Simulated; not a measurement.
## Single-point calculation of Si

- system: Si (P6₃/mmc, 4 atoms in the cell)
- method: DFT, PBEsol, plane waves, PAW

The structure was built on a prototype by a generator; it need not be a known phase.

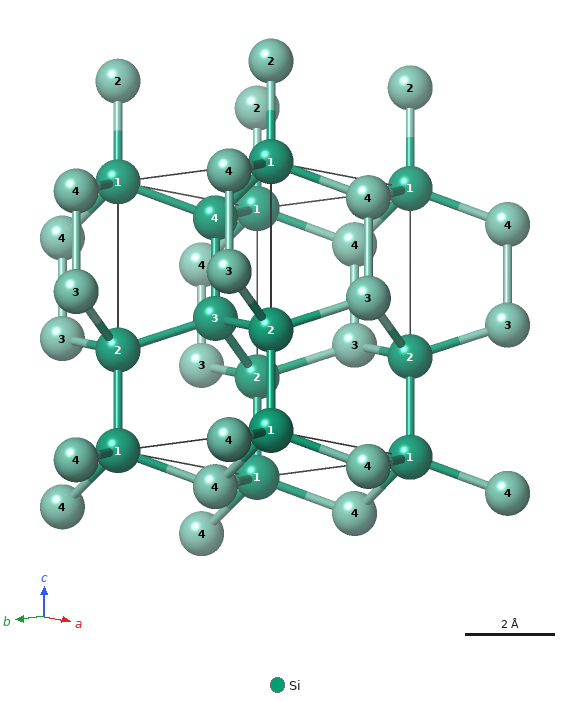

The structure as given in the input (ball-and-stick view of the cell of the calculation, seen at an oblique angle; neighbours outside the cell are drawn fainter; atoms are numbered from 1 in the order of the input). Near neighbours in the crystal (not all of them lie inside the picture): Si has 4 Si at 2.35 to 2.37 Å.

Input file
```yaml
crystal:
  lattice:
    - [3.8247709102, 2.877e-07, 0.0]
    - [-1.9123857043, 3.312348628, 0.0]
    - [0.0, 0.0, 6.3246777489]
  atoms:
    - { symbol: Si, position: [0.0, 0.0, 0.0005080686] }
    - { symbol: Si, position: [0.0, 0.0, 0.3744919314] }
    - { symbol: Si, position: [0.3333333333, 0.6666666667, 0.5005080686] }
    - { symbol: Si, position: [0.3333333333, 0.6666666667, 0.8744919314] }
basis:
  ecutwfc: 420
kpoints:
  mp_grid: { grid: [12, 12, 6] }
hamiltonian:
  xc: pbesol
scf:
  occupations: { method: gaussian, width: 0.01 }
  max_iter: 75
output:
  forces: true
  eigenvalues: true
  stress: true
magnetization:
  spin_polarized: many
```

Machine: 1 thread of Intel Xeon @ 2.50GHz (Skylake/Cascade Lake), 189 GiB of memory available, shared host.

Launch command:
```bash
dft run input.yaml --threads 1 --pin off --max-ram 2560MiB --backend cpu --events-out ev --progress --plain --runs-dir out
```

Log
```
Error: YAML parse error: error: line 25 column 19: invalid boolean (strict mode expects true/false)
  --> <input>:25:19
   |
23 |   stress: true
24 | magnetization:
25 |   spin_polarized: many
   |                   ^ invalid boolean (strict mode expects true/false)
```

Outcome

```csv
quantity,value
outcome,refused by the program
space group (tolerance 0.01 Å),P6₃/mmc (194)
```

Diagnosis

The input was spoiled on purpose: a value of the wrong type (`magnetization.spin_polarized`). The program refused the input: “YAML parse error: error: line 25 column 19: invalid boolean (strict mode expects true/false) --> <input>:25:19 | 23 | stress: true 24 | magnetization: 25 | spin_polarized: many | ^ invalid boolean (strict mode expects true/false)”

Run time: the run behind this (4 atoms in its input) lasted 0.16 s of wall time on one thread of Intel Xeon at 2.5 GHz (Skylake/Cascade Lake). The machine was shared, and the program was a development build.
